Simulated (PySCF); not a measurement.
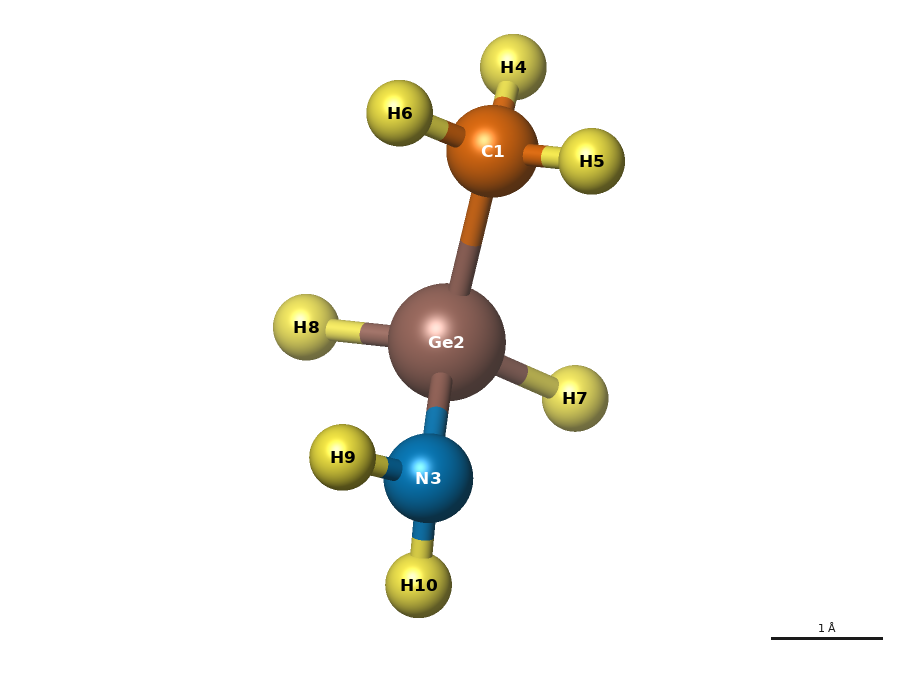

Numbered structure. Computed geometry: PBE0-D3(BJ)/def2-SVP optimisation. No frequency run is at hand to confirm it as a minimum.

Q: How are the neighbours of atom 2 arranged?

A: Ge2 has 4 neighbours (C1 at 1.95, N3 at 1.84, H7 at 1.54, H8 at 1.55 Å); the arrangement is tetrahedral.

Q: Describe the coordination of atom 3.

A: N3 has 3 neighbours (Ge2 at 1.84, H9 at 1.02, H10 at 1.02 Å); the arrangement is trigonal pyramidal.

Q: Describe the coordination of atom 1.

A: C1 has 4 neighbours (Ge2 at 1.95, H4 at 1.10, H5 at 1.10, H6 at 1.10 Å); the arrangement is tetrahedral.

Cost: the PBE0-D3(BJ)/def2-SVP geometry optimisation behind this (10 atoms in its input) took 30 s of wall time on one thread of Arm Neoverse V2, with a peak memory of 0.4 GiB. The host was shared with other jobs, which can slow a run.
